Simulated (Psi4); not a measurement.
# BNH2Cl2 (BCl2(NH2)): B3LYP/6-31G(d) (spherical functions)

Aim: the vertical singlet–triplet gap of BNH2Cl2 (BCl2(NH2)) at B3LYP/6-31G* (spherical functions), from 2 runs. 

The calculation is run with Psi4 1.11.

1 further run of the same task is left out (set aside as unsound or not needed).

### Step 1. Starting point

BNH2Cl2 has 6 atoms, charge 0, and is taken as a singlet. As SMILES, `NB(Cl)Cl`. Geometry: relaxed at GFN2-xTB.

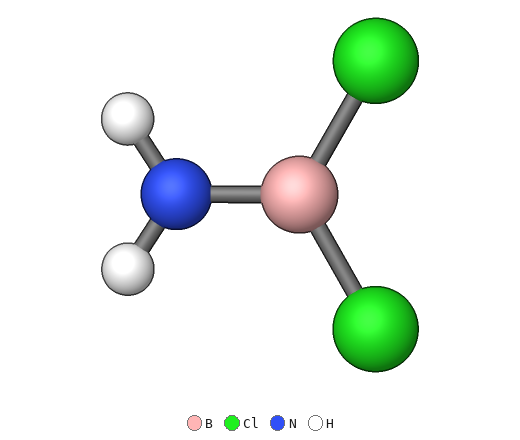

The structure, seen from a chosen angle (boron pink, chlorine green, nitrogen blue, hydrogen white).

### Step 2. The energy at B3LYP/6-31G(d) (spherical functions)

bcl2h2n.inp reads:

```
memory 1600 MB

molecule mol {
  0 1
  B      0.292890     0.511460     0.004020
  Cl     1.965580     0.537960     0.461330
  Cl    -0.517930     1.975810    -0.445570
  N     -0.398200    -0.689810    -0.003320
  H     -1.366870    -0.767900    -0.264590
  H      0.024530    -1.567520     0.248130
  symmetry c1
  no_reorient
  no_com
}

set globals {
  basis 6-31G*
  reference rks
  puream true
  e_convergence 1e-09
  d_convergence 1e-08
  scf_type pk
  dft_radial_points 99
  dft_spherical_points 590
}

e, wfn = energy("b3lyp", return_wfn=True)
oeprop(wfn, "MULLIKEN_CHARGES", "WIBERG_LOWDIN_INDICES", "LOWDIN_CHARGES")
```

Launch:

```console
$ psi4 bcl2h2n.inp bcl2h2n.out -n 1
```

bcl2h2n.out:

```text
[...]
  Running in c1 symmetry.
[...]
  Nuclear repulsion =  184.008206029430141
[...]
  Multiplicity = 1
[...]
  Nalpha       = 24
  Nbeta        = 24
[...]
    Number of basis functions: 68
[...]
   @RKS iter   1: -1001.10388000571277    6.90107e-02   1.03183e-02 DIIS/ADIIS
[...]
   @RKS iter  11: -1001.32434579981270   -2.27374e-13   3.35591e-09 DIIS
[...]
    Orbital Energies [Eh]
    ---------------------
    Doubly Occupied:
       1A   -101.520058     2A   -101.519889     3A    -14.346763
       4A     -9.455067     5A     -9.454877     6A     -7.215591
       7A     -7.215413     8A     -7.209925     9A     -7.209743
      10A     -7.208793    11A     -7.208615    12A     -6.833664
      13A     -0.905742    14A     -0.845090    15A     -0.824250
      16A     -0.544795    17A     -0.536479    18A     -0.457996
      19A     -0.407180    20A     -0.385313    21A     -0.334755
      22A     -0.323459    23A     -0.308885    24A     -0.294628
[...]
  @RKS Final Energy: -1001.32434579981270
   => Energetics <=
    Nuclear Repulsion Energy =            184.0082060294301414
    One-Electron Energy =               -1746.3001976588811885
    Two-Electron Energy =                 616.0719936255646871
    DFT Exchange-Correlation Energy =     -55.1043477959262660
    Empirical Dispersion Energy =           0.0000000000000000
    VV10 Nonlocal Energy =                  0.0000000000000000
    Total Energy =                      -1001.3243457998127042
[...]
 Multipole Moments:
 ------------------------------------------------------------------------------------
     Multipole            Electronic (a.u.)      Nuclear  (a.u.)        Total (a.u.)
 ------------------------------------------------------------------------------------
 L = 1.  Multiply by 2.5417464519 to convert [e a0] to [Debye]
 Dipole X            :        -42.0664444           41.4695863           -0.5968581
 Dipole Y            :        -73.0840991           72.0501549           -1.0339442
 Dipole Z            :         -0.4784034            0.4692568           -0.0091466
 Magnitude           :                                                    1.1938860
[...]
  Mulliken Charges: (a.u.)
   Center  Symbol    Alpha    Beta     Spin     Total
       1     B     2.37033  2.37033  0.00000  0.25934
       2    CL     8.56389  8.56389  0.00000 -0.12779
       3    CL     8.56343  8.56343  0.00000 -0.12686
       4     N     3.84607  3.84607  0.00000 -0.69214
       5     H     0.32815  0.32815  0.00000  0.34370
       6     H     0.32812  0.32812  0.00000  0.34375
   Total alpha = 24.00000, Total beta = 24.00000, Total charge = -0.00000
  Lowdin Charges: (a.u.)
   Center  Symbol    Alpha    Beta     Spin     Total
[...]
```

Wall time 6 s (1 thread of Intel Xeon 6975P-C (Granite Rapids), shared host); peak memory 0.8 GiB.

### Step 3. The triplet: energy and gradient at UB3LYP/6-31G(d) (spherical functions)

run.py reads:

```python
import psi4

psi4.set_memory(1600000000)
psi4.set_num_threads(1)
psi4.set_output_file('bcl2h2n.out', False)

molecule = psi4.geometry("""
0 3
B      0.292890     0.511460     0.004020
Cl     1.965580     0.537960     0.461330
Cl    -0.517930     1.975810    -0.445570
N     -0.398200    -0.689810    -0.003320
H     -1.366870    -0.767900    -0.264590
H      0.024530    -1.567520     0.248130
symmetry c1
""")

options = {'basis': '6-31G*', 'reference': 'uks', 'puream': True, 'e_convergence': 1e-09, 'd_convergence': 1e-08, 'scf_type': 'pk', 'dft_radial_points': 99, 'dft_spherical_points': 590, 'maxiter': 200}
psi4.set_options(options)

energy_value, wavefunction = psi4.gradient("b3lyp", return_wfn=True)
psi4.oeprop(wavefunction, "WIBERG_LOWDIN_INDICES", "QUADRUPOLE", "MULLIKEN_CHARGES")
print('gradient / Eh bohr^-1')
print(energy_value.np.round(6))
print(f'energy = {wavefunction.energy():.10f} Eh')
```

Launch:

```console
$ python run.py
```

bcl2h2n.out:

```text
[...]
  Running in c1 symmetry.
[...]
  Nuclear repulsion =  184.008206029430141
[...]
  Multiplicity = 3
[...]
  Nalpha       = 25
  Nbeta        = 23
[...]
    Number of basis functions: 68
[...]
   @UKS iter   1: -1000.73564592235550    4.37245e-01   1.19709e-02 DIIS/ADIIS
[...]
   @UKS iter  18: -1001.08848271915986   -5.45697e-12   3.99403e-09 DIIS
[...]
   @S^2 Observed:                2.005475145E+00
[...]
    Orbital Energies [Eh]
    ---------------------
    Alpha Occupied:
       1A   -101.509290     2A   -101.509227     3A    -14.442359
       4A     -9.441793     5A     -9.441717     6A     -7.201045
       7A     -7.200999     8A     -7.199540     9A     -7.199479
      10A     -7.195618    11A     -7.195569    12A     -6.749438
      13A     -0.981129    14A     -0.834492    15A     -0.807732
      16A     -0.600518    17A     -0.586584    18A     -0.442046
      19A     -0.440774    20A     -0.389130    21A     -0.343423
      22A     -0.324632    23A     -0.316853    24A     -0.294839
      25A     -0.060818
    Alpha Virtual:
[...]
  @UKS Final Energy: -1001.08848271915986
   => Energetics <=
    Nuclear Repulsion Energy =            184.0082060294301414
    One-Electron Energy =               -1746.2501976049024961
    Two-Electron Energy =                 616.2510576612556861
    DFT Exchange-Correlation Energy =     -55.0975488049431021
    Empirical Dispersion Energy =           0.0000000000000000
    VV10 Nonlocal Energy =                  0.0000000000000000
    Total Energy =                      -1001.0884827191598561
[...]
  -Total Gradient:
     Atom            X                  Y                   Z
    ------   -----------------  -----------------  -----------------
       1       -0.050112591761    -0.086729472490    -0.000881679959
       2       -0.036219895926     0.008405872454    -0.011124501692
       3        0.025527894590    -0.027568106180     0.011309147943
       4        0.055935451126     0.097154703179     0.000570795816
       5        0.009619775724     0.000098257212     0.002866182833
       6       -0.004745339824     0.008647769055    -0.002740092955
[...]
 Multipole Moments:
 ------------------------------------------------------------------------------------
     Multipole            Electronic (a.u.)      Nuclear  (a.u.)        Total (a.u.)
 ------------------------------------------------------------------------------------
 L = 1.  Multiply by 2.5417464519 to convert [e a0] to [Debye]
 Dipole X            :          1.3647440           -2.4202686           -1.0555246
 Dipole Y            :          2.3739137           -4.2091774           -1.8352638
 Dipole Z            :          0.0144545           -0.0286730           -0.0142185
 Magnitude           :                                                    2.1171980
 L = 2.  Multiply by 1.3450342976 to convert [e a0^2] to [Debye ang]
 Quadrupole XX       :       -253.5696341          227.2949542          -26.2746799
 Quadrupole XY       :         51.1352839          -46.8149583            4.3203256
[...]
  Mulliken Charges: (a.u.)
   Center  Symbol    Alpha    Beta     Spin     Total
       1     B     3.00295  2.11433  0.88862 -0.11728
       2    CL     8.63899  8.46093  0.17806 -0.09992
       3    CL     8.63856  8.46085  0.17771 -0.09941
       4     N     4.13061  3.31242  0.81819 -0.44302
       5     H     0.29444  0.32575 -0.03131  0.37981
       6     H     0.29445  0.32572 -0.03128  0.37983
   Total alpha = 25.00000, Total beta = 23.00000, Total charge =  0.00000
  Wiberg Bond Indices using Orthogonal Lowdin Orbitals:
[...]
```

Standard output:

```text
gradient / Eh bohr^-1
[[-5.0113e-02 -8.6729e-02 -8.8200e-04]
 [-3.6220e-02  8.4060e-03 -1.1125e-02]
 [ 2.5528e-02 -2.7568e-02  1.1309e-02]
 [ 5.5935e-02  9.7155e-02  5.7100e-04]
 [ 9.6200e-03  9.8000e-05  2.8660e-03]
 [-4.7450e-03  8.6480e-03 -2.7400e-03]]
energy = -1001.0884827192 Eh
```

Run time: 15 s. Hardware: 1 thread of Intel Xeon 6975P-C (Granite Rapids), shared host; peak memory 0.8 GiB.

### Step 4. Results

At B3LYP/6-31G* (spherical functions):

| quantity | value |
| --- | --- |
| singlet: total energy | -1001.32435 Eh |
| singlet: dipole moment | 3.03 D |
| singlet: HOMO energy | -8.02 eV |
| singlet: LUMO energy | 0.36 eV |
| singlet: HOMO–LUMO gap | 8.38 eV |
| triplet: total energy | -1001.08848 Eh |
| triplet: dipole moment | 5.38 D |
| triplet: HOMO energy (highest over α and β) | -1.65 eV |
| triplet: ⟨S²⟩ | 2.005 |
| triplet: largest force on an atom | 5.765 eV/Å |
| vertical energy of the triplet above the singlet | 6.418 eV |

**Reading.** At this shape the triplet lies 6.42 eV (148 kcal/mol) above the singlet. Mulliken charges (singlet) run from -0.69 on N4 to +0.34 on H6.
